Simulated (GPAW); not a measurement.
**SiPH₃O: calculation of the molecule and its ions**

- system: SiPH₃O, SMILES O1[SiH2]P1
- method: RPBE/real-space grid, RKS, dispersion D3(BJ), scalar-relativistic datasets (GPAW 26.7.0)

The geometry comes from this level: GFN2-xTB.

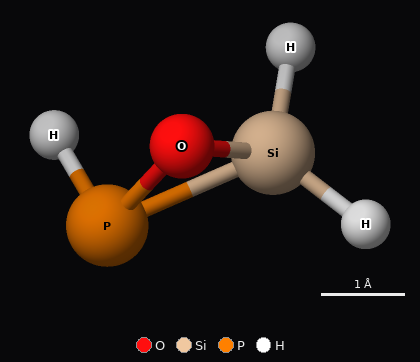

The input geometry (ball-and-stick view, seen at a tilt).

### Input (ipea.py)
```python
from ase import Atoms
from ase.calculators.mixing import SumCalculator
from dftd3.ase import DFTD3
from gpaw import GPAW

# Structure
atoms = Atoms('OSiPHHH',
    positions=[[  0.793310,  -0.904490,   0.159380],
               [ -0.292440,   0.001910,  -0.678620],
               [ -0.172200,  -0.310650,   1.484680],
               [ -1.250750,  -0.792860,  -1.416220],
               [  0.296010,   1.182980,  -1.279370],
               [  0.626080,   0.823110,   1.730150]])
atoms.set_cell([13.0, 13.0, 13.0])
atoms.center()

energies = {}
for name, charge, unpaired in [('neutral', 0, 0), ('oxidised', 1, 1)]:
    atoms.set_initial_magnetic_moments([unpaired / len(atoms)] * len(atoms))
    calc = GPAW(mode='fd',
                maxiter=120,
                xc='RPBE',
                h=0.2,
                occupations={'name': 'fermi-dirac', 'width': 0.01, 'fixmagmom': unpaired > 0},
                charge=charge,
                symmetry='off',
                txt='-')
    atoms.calc = SumCalculator([DFTD3(method='RPBE', damping='d3bj'), calc])
    energies[name] = atoms.get_potential_energy()
    print(f'{name:10} {energies[name]:12.5f} eV')

ip = energies['oxidised'] - energies['neutral']
print(f'Vertical IP = {ip:.3f} eV')
```

Machine: 1 thread of Intel Xeon (Sapphire Rapids), 64 GiB of memory available, shared host.

Launch command:
```bash
python ipea.py
```

### The program's output
```
__  _  _
 | _ |_)|_||  |
 |__||  | ||/\| - 26.7.0

units:  Angstrom and eV
cores:  1
OpenMP: False

Versions:
  Python: 3.12.14
  ASE:    3.29.0
  Numpy:  2.5.5
  Scipy:  1.18.1
  Libxc:  7.0.0

        _gpaw.cpython-312-x86_64-linux-gnu.so

Input parameters:
  mode=FD(),
  charge=0.0,
  h=0.2,
  maxiter=120,
  occupations=Occupations(name='fermi-dirac', width=0.01, fixmagmom=False),
  symmetry=Symmetry(point_group=False, time_reversal=False),
  xc=XC(name='RPBE')

Diagonalizing LCAO Hamiltonian
Converting LCAO to fd mode
         .-------------------------------.
        /|                               |
       / |                               |
      /  |                               |
     /   |                               |
    /    |                               |
   /     |                               |
  /      |                               |
 *       |                               |
 |       |                               |
 |       |              H                |
 |       |           P                   |
 |       |                               |
 |       |           SiO                 |
 |       |                               |
 |       |        H                      |
 |       .-------------------------------.
 |      /                               /
 |     /                               /
 |    /                               /
 |   /                               /
 |  /                               /
 | /                               /
 |/                               /
 *-------------------------------*

Atoms  # Å, Bohr magnetons
|   | symbol |        x |        y |        z |    initial magnetic moments |
|---|--------|----------|----------|----------|-----------------------------|
| 0 |      O | 7.522030 | 5.456265 | 6.502415 | ( 0.0000,  0.0000,  0.0000) |
| 1 |     Si | 6.436280 | 6.362665 | 5.664415 | ( 0.0000,  0.0000,  0.0000) |
| 2 |      P | 6.556520 | 6.050105 | 7.827715 | ( 0.0000,  0.0000,  0.0000) |
| 3 |      H | 5.477970 | 5.567895 | 4.926815 | ( 0.0000,  0.0000,  0.0000) |
| 4 |      H | 7.024730 | 7.543735 | 5.063665 | ( 0.0000,  0.0000,  0.0000) |
| 5 |      H | 7.354800 | 7.183865 | 8.073185 | ( 0.0000,  0.0000,  0.0000) |

Unit cell  # Å
| periodic |         x |         y |         z |   lengths |    angles |
|----------|-----------|-----------|-----------|-----------|-----------|
|       no | 13.000000 |  0.000000 |  0.000000 | 13.000000 | 90.000000 |
|       no |  0.000000 | 13.000000 |  0.000000 | 13.000000 | 90.000000 |
|       no |  0.000000 |  0.000000 | 13.000000 | 13.000000 | 90.000000 |

Number of symmetries: 1
Symmetry operations  # r_c * U_cc + t_c -> r_c
|   | kind |            matrix            |
|---|------|------------------------------|
| 0 |  E   |  1, 0, 0,  0, 1, 0,  0, 0, 1 |

BZ-sampling:
  Number of BZ points: 1
  Number of IBZ points: 1

  Monkhorst-Pack size: [1, 1, 1]
  Monkhorst-Pack shift: [0, 0, 0]

K-points  # in reciprocal-cell coordinates
|   |                                coordinates |     weight |
|---|--------------------------------------------|------------|
| 0 | (  0.00000000,   0.00000000,   0.00000000) | 1.00000000 |

Uniform wave function grid shape: (np.int64(63), np.int64(63), np.int64(63))
Spin-components: 1 (collinear spins)
Bands:           15
Projectors:      24
Spin-degeneracy: 2
Datatype:        float64

  Storage: CPU
  Wave functions: 30_005_640 bytes (30_005_640 per core)

Parallelization:
  kpt:    1
  domain: 1
  band:   1

Density:
  Valence electrons: 18.0
  Components: 1
  Grid points: [64 64 64]
  Charge: 0.0  # |e|

Potential:
  Grid points: [64 64 64]

species:
  O:
    name:    Oxygen
    Z:       8.0
    valence: 6
    core:    2
    charge:  0.0  # [|e|]
    file:    O.RPBE.gz
    compensation charges:
      type: gauss
      rc: 0.21  # [Å]
      lmax: 2
    cutoffs:
      filter: 1.17  # [Å]
      core: 0.83  # [Å]
    projectors
    | kind |    occ | energy [eV] | rcut [Å] |
    |------|--------|-------------|----------|
    |   2s |  2.000 |     -24.041 |    0.688 |
    |   2p |  4.000 |      -8.984 |    0.598 |
    |    s |        |       3.170 |    0.688 |
    |    p |        |      18.228 |    0.598 |
    |    d |        |       0.000 |    0.619 |

    Using partial waves for O as LCAO basis

  Si:
    name:    Silicon
    Z:       14.0
    valence: 4
    core:    10
    charge:  0.0  # [|e|]
    file:    Si.RPBE.gz
    compensation charges:
      type: gauss
      rc: 0.33  # [Å]
      lmax: 2
    cutoffs:
      filter: 1.86  # [Å]
      core: 2.06  # [Å]
    projectors
    | kind |    occ | energy [eV] | rcut [Å] |
    |------|--------|-------------|----------|
    |   3s |  2.000 |     -10.793 |    1.058 |
    |   3p |  2.000 |      -4.075 |    1.058 |
    |    s |        |      16.418 |    1.058 |
    |    p |        |      23.136 |    1.058 |
    |    d |        |       0.000 |    1.058 |

    Using partial waves for Si as LCAO basis

  P:
    name:    Phosphorus
    Z:       15.0
    valence: 5
    core:    10
    charge:  0.0  # [|e|]
    file:    P.RPBE.gz
    compensation charges:
      type: gauss
      rc: 0.30  # [Å]
      lmax: 2
    cutoffs:
      filter: 1.69  # [Å]
      core: 1.81  # [Å]
    projectors
    | kind |    occ | energy [eV] | rcut [Å] |
    |------|--------|-------------|----------|
    |   3s |  2.000 |     -13.955 |    0.953 |
    |   3p |  3.000 |      -5.495 |    0.953 |
    |    s |        |      13.257 |    0.953 |
    |    p |        |      21.717 |    0.953 |
    |    d |        |       0.000 |    0.953 |

    Using partial waves for P as LCAO basis

  H:
    name:    Hydrogen
    Z:       1.0
    valence: 1
    core:    0
    charge:  0.0  # [|e|]
    file:    H.RPBE.gz
    compensation charges:
      type: gauss
      rc: 0.15  # [Å]
      lmax: 2
    cutoffs:
      filter: 0.85  # [Å]
      core: 0.53  # [Å]
    projectors
    | kind |    occ | energy [eV] | rcut [Å] |
    |------|--------|-------------|----------|
    |   1s |  1.000 |      -6.572 |    0.476 |
    |    s |        |      20.639 |    0.476 |
    |    p |        |       0.000 |    0.476 |

    Using partial waves for H as LCAO basis

Reference energy: -19277.225541  # eV

eigensolver:
  PPCG
  Converge bands: occupied
  niter=2

density mixing:
  MSR1-Mixer
  Pratt-step length: 0.05
  Maximum mixing coefficient: 0.75
  Old densities: 10
  SVD Regularization: 0.005
  Good broyden scale: 1.0
  Trust region scale: 1.0
  Backstep threshold: 4.0
  History deletion threshold: 6.0
  Fourier metric: weight=20.0, sigma=0.015

occupation numbers:
  Fermi-Dirac:
    width: 0.0100  # eV

FastPoissonSolver using
    Stencil: 6*3+1=19 point O(h^6) finite-difference Laplacian
    FFT axes: []
    FST axes: [np.int64(0), np.int64(1), np.int64(2)]

xc functional:
  name: RPBE with 2 nearest neighbor stencil
interpolation: tri-quintic # 5. degree polynomial

Initialization done in: 2.464 s

convergence criteria:
- Maximum [total energy] change in last 3 cyles: 0.0005 eV / valence electron
- Maximum integral of absolute [dens]ity change: 0.0001 electrons / valence electron
- Maximum integral of absolute [eigenst]ate change: 4e-08 eV^2 / valence electron
maximum number of iterations: 120

SCF iterations
|iter     |     time |      energy | eigst |  dens |
|---------|----------|-------------|-------|-------|
|iter:   1| 00:00:04 |  -28.717193 | +1.08 |       |
|iter:   2| 00:00:05 |  -28.313842 | +0.05 | -0.65 |
|iter:   3| 00:00:07 |  -26.604871 | +0.23 | -0.69 |
|iter:   4| 00:00:08 |  -26.553433 | -0.38 | -1.18 |
|iter:   5| 00:00:10 |  -26.537448 | -1.09 | -1.56 |
|iter:   6| 00:00:11 |  -26.539559 | -1.86 | -2.10 |
|iter:   7| 00:00:13 |  -26.539904c| -2.81 | -2.52 |
|iter:   8| 00:00:14 |  -26.539955c| -3.55 | -3.00 |
|iter:   9| 00:00:16 |  -26.539961c| -4.34 | -3.57 |
|iter:  10| 00:00:17 |  -26.539962c| -5.04 | -4.02c|
|iter:  11| 00:00:19 |  -26.539962c| -5.75 | -4.48c|
|iter:  12| 00:00:21 |  -26.539962c| -6.47 | -4.94c|
|iter:  13| 00:00:22 |  -26.539962c| -7.13 | -5.38c|
|iter:  14| 00:00:23 |  -26.539962c| -7.46c| -5.80c|

Converged in 14 steps
SCF loop duration: 20.472 s (1.462 s/step)
Energy contributions relative to reference atoms: (reference = -19277.225541)

Energy contributions:
  Kinetic:          38.299378
  Coulomb:         -38.936298
  Zero:              0.573858
  External:          0.000000
  Xc:              -26.476900
  Entropy:          -0.000000
  Spinorbit:         0.000000
  ----------------------------
  Free energy:     -26.539962
  Extrapolated:    -26.539962

dipole moment: (-0.161309, 0.249907, -0.217866)  # |e|*Ang

Fermi level: -5.010
Eigenvalues  # (at kpt = [0.000, 0.000, 0.000])
| band index |      eig [eV] | occ [0-2] |
|------------|---------------|-----------|
|          0 |       -25.174 |     2.000 |
|          1 |       -15.009 |     2.000 |
|          2 |       -13.281 |     2.000 |
|          3 |       -10.683 |     2.000 |
|          4 |        -9.905 |     2.000 |
|          5 |        -9.635 |     2.000 |
|          6 |        -8.294 |     2.000 |
|          7 |        -6.722 |     2.000 |
|          8 |        -5.986 |     2.000 |
|          9 |        -1.938 |     0.000 |
|         10 |        -1.798 |     0.000 |
|         11 |        -0.754 |     0.000 |
|         12 |        -0.041 |     0.000 |
|         13 |         0.238 |     0.000 |
|         14 |         0.389 |     0.000 |

Gap: 4.047 eV
Transition (v -> c):
  (s=0, k=0, n=8, [0.00, 0.00, 0.00]) -> (s=0, k=0, n=9, [0.00, 0.00, 0.00])
No difference between direct/indirect transitions
vacuum-level: 0.000  # V
neutral       -27.47921 eV
  __  _  _
 | _ |_)|_||  |
 |__||  | ||/\| - 26.7.0

units:  Angstrom and eV
cores:  1
OpenMP: False

Versions:
  Python: 3.12.14
  ASE:    3.29.0
  Numpy:  2.5.5
  Scipy:  1.18.1
  Libxc:  7.0.0

        _gpaw.cpython-312-x86_64-linux-gnu.so

Input parameters:
  mode=FD(),
  charge=1,
  h=0.2,
  maxiter=120,
  occupations=Occupations(name='fermi-dirac', width=0.01, fixmagmom=True),
  symmetry=Symmetry(point_group=False, time_reversal=False),
  xc=XC(name='RPBE')

timing:  # [seconds]
  Total: 22.974  # ━━━━━━━━━━━━━━━━━━━━━━━━━━━━━━━━━━━━━━━━━━━━━━━━━━━━━━━━━━
  Init:   2.464  # ━━━━━━
  SCF:   20.472  # ━━━━━━━━━━━━━━━━━━━━━━━━━━━━━━━━━━━━━━━━━━━━━━━━━━━╸

Max RSS: 687.145  # MiB

Diagonalizing LCAO Hamiltonian
Converting LCAO to fd mode
         .-------------------------------.
        /|                               |
       / |                               |
      /  |                               |
     /   |                               |
    /    |                               |
   /     |                               |
  /      |                               |
 *       |                               |
 |       |                               |
 |       |              H                |
 |       |           P                   |
 |       |                               |
 |       |           SiO                 |
 |       |                               |
 |       |        H                      |
 |       .-------------------------------.
 |      /                               /
 |     /                               /
 |    /                               /
 |   /                               /
 |  /                               /
 | /                               /
 |/                               /
 *-------------------------------*

Atoms  # Å, Bohr magnetons
|   | symbol |        x |        y |        z |    initial magnetic moments |
|---|--------|----------|----------|----------|-----------------------------|
| 0 |      O | 7.522030 | 5.456265 | 6.502415 | ( 0.0000,  0.0000,  0.1667) |
| 1 |     Si | 6.436280 | 6.362665 | 5.664415 | ( 0.0000,  0.0000,  0.1667) |
| 2 |      P | 6.556520 | 6.050105 | 7.827715 | ( 0.0000,  0.0000,  0.1667) |
| 3 |      H | 5.477970 | 5.567895 | 4.926815 | ( 0.0000,  0.0000,  0.1667) |
| 4 |      H | 7.024730 | 7.543735 | 5.063665 | ( 0.0000,  0.0000,  0.1667) |
| 5 |      H | 7.354800 | 7.183865 | 8.073185 | ( 0.0000,  0.0000,  0.1667) |

Unit cell  # Å
| periodic |         x |         y |         z |   lengths |    angles |
|----------|-----------|-----------|-----------|-----------|-----------|
|       no | 13.000000 |  0.000000 |  0.000000 | 13.000000 | 90.000000 |
|       no |  0.000000 | 13.000000 |  0.000000 | 13.000000 | 90.000000 |
|       no |  0.000000 |  0.000000 | 13.000000 | 13.000000 | 90.000000 |

Number of symmetries: 1
Symmetry operations  # r_c * U_cc + t_c -> r_c
|   | kind |            matrix            |
|---|------|------------------------------|
| 0 |  E   |  1, 0, 0,  0, 1, 0,  0, 0, 1 |

BZ-sampling:
  Number of BZ points: 1
  Number of IBZ points: 1

  Monkhorst-Pack size: [1, 1, 1]
  Monkhorst-Pack shift: [0, 0, 0]

K-points  # in reciprocal-cell coordinates
|   |                                coordinates |     weight |
|---|--------------------------------------------|------------|
| 0 | (  0.00000000,   0.00000000,   0.00000000) | 1.00000000 |

Uniform wave function grid shape: (np.int64(63), np.int64(63), np.int64(63))
Spin-components: 2 (collinear spins)
Bands:           15
Projectors:      24
Spin-degeneracy: 1
Datatype:        float64

  Storage: CPU
  Wave functions: 60_011_280 bytes (60_011_280 per core)

Parallelization:
  kpt:    1
  domain: 1
  band:   1

Density:
  Valence electrons: 18.0
  Components: 2
  Grid points: [64 64 64]
  Charge: 1.0  # |e|

Potential:
  Grid points: [64 64 64]

species:
  O:
    name:    Oxygen
    Z:       8.0
    valence: 6
    core:    2
    charge:  0.0  # [|e|]
    file:    O.RPBE.gz
    compensation charges:
      type: gauss
      rc: 0.21  # [Å]
      lmax: 2
    cutoffs:
      filter: 1.17  # [Å]
      core: 0.83  # [Å]
    projectors
    | kind |    occ | energy [eV] | rcut [Å] |
    |------|--------|-------------|----------|
    |   2s |  2.000 |     -24.041 |    0.688 |
    |   2p |  4.000 |      -8.984 |    0.598 |
    |    s |        |       3.170 |    0.688 |
    |    p |        |      18.228 |    0.598 |
    |    d |        |       0.000 |    0.619 |

    Using partial waves for O as LCAO basis

  Si:
    name:    Silicon
    Z:       14.0
    valence: 4
    core:    10
    charge:  0.0  # [|e|]
    file:    Si.RPBE.gz
    compensation charges:
      type: gauss
      rc: 0.33  # [Å]
      lmax: 2
    cutoffs:
      filter: 1.86  # [Å]
      core: 2.06  # [Å]
    projectors
    | kind |    occ | energy [eV] | rcut [Å] |
    |------|--------|-------------|----------|
    |   3s |  2.000 |     -10.793 |    1.058 |
    |   3p |  2.000 |      -4.075 |    1.058 |
    |    s |        |      16.418 |    1.058 |
    |    p |        |      23.136 |    1.058 |
    |    d |        |       0.000 |    1.058 |

    Using partial waves for Si as LCAO basis

  P:
    name:    Phosphorus
    Z:       15.0
    valence: 5
    core:    10
    charge:  0.0  # [|e|]
    file:    P.RPBE.gz
    compensation charges:
      type: gauss
      rc: 0.30  # [Å]
      lmax: 2
    cutoffs:
      filter: 1.69  # [Å]
      core: 1.81  # [Å]
    projectors
    | kind |    occ | energy [eV] | rcut [Å] |
    |------|--------|-------------|----------|
    |   3s |  2.000 |     -13.955 |    0.953 |
    |   3p |  3.000 |      -5.495 |    0.953 |
    |    s |        |      13.257 |    0.953 |
    |    p |        |      21.717 |    0.953 |
    |    d |        |       0.000 |    0.953 |

    Using partial waves for P as LCAO basis

  H:
    name:    Hydrogen
    Z:       1.0
    valence: 1
    core:    0
    charge:  0.0  # [|e|]
    file:    H.RPBE.gz
    compensation charges:
      type: gauss
      rc: 0.15  # [Å]
      lmax: 2
    cutoffs:
      filter: 0.85  # [Å]
      core: 0.53  # [Å]
    projectors
    | kind |    occ | energy [eV] | rcut [Å] |
    |------|--------|-------------|----------|
    |   1s |  1.000 |      -6.572 |    0.476 |
    |    s |        |      20.639 |    0.476 |
    |    p |        |       0.000 |    0.476 |

    Using partial waves for H as LCAO basis

Reference energy: -19277.225541  # eV

eigensolver:
  PPCG
  Converge bands: occupied
  niter=2

density mixing:
  MSR1-Mixer
  Pratt-step length: 0.05
  Maximum mixing coefficient: 0.75
  Old densities: 10
  SVD Regularization: 0.005
  Good broyden scale: 1.0
  Trust region scale: 1.0
  Backstep threshold: 4.0
  History deletion threshold: 6.0
  Fourier metric: weight=20.0, sigma=0.015

occupation numbers:
  Fixed magnetic moment: 1.000
  Fermi-Dirac:
    width: 0.0100  # eV

FastPoissonSolver using
    Stencil: 6*3+1=19 point O(h^6) finite-difference Laplacian
    FFT axes: []
    FST axes: [np.int64(0), np.int64(1), np.int64(2)]

xc functional:
  name: RPBE with 2 nearest neighbor stencil
interpolation: tri-quintic # 5. degree polynomial

Initialization done in: 3.367 s

convergence criteria:
- Maximum [total energy] change in last 3 cyles: 0.0005 eV / valence electron
- Maximum integral of absolute [dens]ity change: 0.0001 electrons / valence electron
- Maximum integral of absolute [eigenst]ate change: 4e-08 eV^2 / valence electron
maximum number of iterations: 120

SCF iterations
|iter     |     time |      energy | eigst |  dens |  magmom |
|---------|----------|-------------|-------|-------|---------|
|iter:   1| 00:00:28 |  -22.364562 | +1.13 |       |  +0.9973|
|iter:   2| 00:00:31 |  -21.243097 | +0.14 | -0.46 |  +0.9975|
|iter:   3| 00:00:34 |  -17.589889 | +0.33 | -0.50 |  +0.9988|
|iter:   4| 00:00:37 |  -17.482208 | -0.11 | -0.91 |  +0.9994|
|iter:   5| 00:00:40 |  -17.408054 | -0.79 | -1.18 |  +0.9998|
|iter:   6| 00:00:43 |  -17.415382 | -1.56 | -1.69 |  +0.9999|
|iter:   7| 00:00:46 |  -17.418898 | -2.21 | -1.99 |  +1.0000|
|iter:   8| 00:00:49 |  -17.419684c| -2.72 | -2.40 |  +1.0000|
|iter:   9| 00:00:52 |  -17.419817c| -3.54 | -2.84 |  +1.0000|
|iter:  10| 00:00:55 |  -17.419855c| -3.87 | -3.20 |  +1.0000|
|iter:  11| 00:00:58 |  -17.419860c| -4.62 | -3.70 |  +1.0000|
|iter:  12| 00:01:01 |  -17.419861c| -5.29 | -4.22c|  +1.0000|
|iter:  13| 00:01:05 |  -17.419861c| -5.87 | -4.55c|  +1.0000|
|iter:  14| 00:01:08 |  -17.419861c| -6.49 | -4.93c|  +1.0000|
|iter:  15| 00:01:11 |  -17.419861c| -7.18 | -5.37c|  +1.0000|
|iter:  16| 00:01:13 |  -17.419861c| -7.50c| -5.58c|  +1.0000|

Converged in 16 steps
SCF loop duration: 46.443 s (2.903 s/step)
Energy contributions relative to reference atoms: (reference = -19277.225541)

Energy contributions:
  Kinetic:          28.871547
  Coulomb:         -28.227128
  Zero:              0.570776
  External:          0.000000
  Xc:              -18.635057
  Entropy:          -0.000000
  Spinorbit:         0.000000
  ----------------------------
  Free energy:     -17.419861
  Extrapolated:    -17.419861

dipole moment: (6.445320, 6.428685, 6.702369)  # |e|*Ang

Total magnetic moment: (0.000000, 0.000000, 1.000000)

Local magnetic moments
|        x |        y |         z |
|----------|----------|-----------|
| 0.000000 | 0.000000 |  0.121200 |  # O    0
| 0.000000 | 0.000000 |  0.097383 |  # Si   1
| 0.000000 | 0.000000 |  0.236457 |  # P    2
| 0.000000 | 0.000000 |  0.002800 |  # H    3
| 0.000000 | 0.000000 | -0.001587 |  # H    4
| 0.000000 | 0.000000 |  0.003997 |  # H    5

Fermi levels: -11.987, -12.994
Eigenvalues  # (at kpt = [0.000, 0.000, 0.000])
| band index |      eig [eV] | occ [0-1] |      eig [eV] | occ [0-1] |
|------------|---------------|-----------|---------------|-----------|
|          0 |       -32.279 |     1.000 |       -32.023 |     1.000 |
|          1 |       -22.348 |     1.000 |       -21.815 |     1.000 |
|          2 |       -19.852 |     1.000 |       -19.519 |     1.000 |
|          3 |       -17.422 |     1.000 |       -17.268 |     1.000 |
|          4 |       -16.674 |     1.000 |       -16.217 |     1.000 |
|          5 |       -16.211 |     1.000 |       -16.084 |     1.000 |
|          6 |       -14.625 |     1.000 |       -14.458 |     1.000 |
|          7 |       -13.570 |     1.000 |       -13.321 |     1.000 |
|          8 |       -13.489 |     1.000 |       -12.248 |     0.000 |
|          9 |        -8.609 |     0.000 |        -8.066 |     0.000 |
|         10 |        -7.901 |     0.000 |        -7.510 |     0.000 |
|         11 |        -6.334 |     0.000 |        -6.015 |     0.000 |
|         12 |        -5.394 |     0.000 |        -5.172 |     0.000 |
|         13 |        -4.977 |     0.000 |        -4.674 |     0.000 |
|         14 |        -4.684 |     0.000 |        -4.413 |     0.000 |

Gap: 3.640 eV
Transition (v -> c):
  (s=1, k=0, n=8, [0.00, 0.00, 0.00]) -> (s=0, k=0, n=9, [0.00, 0.00, 0.00])
No difference between direct/indirect transitions
vacuum-level: 0.000  # V
oxidised      -18.35911 eV
Vertical IP = 9.120 eV
```

### Key numbers

| quantity | value |
| --- | --- |
| outcome | converged |
| ionisation energy | 9.12 eV |
| wall time | 73 s |
| peak memory | 0.94 GiB |
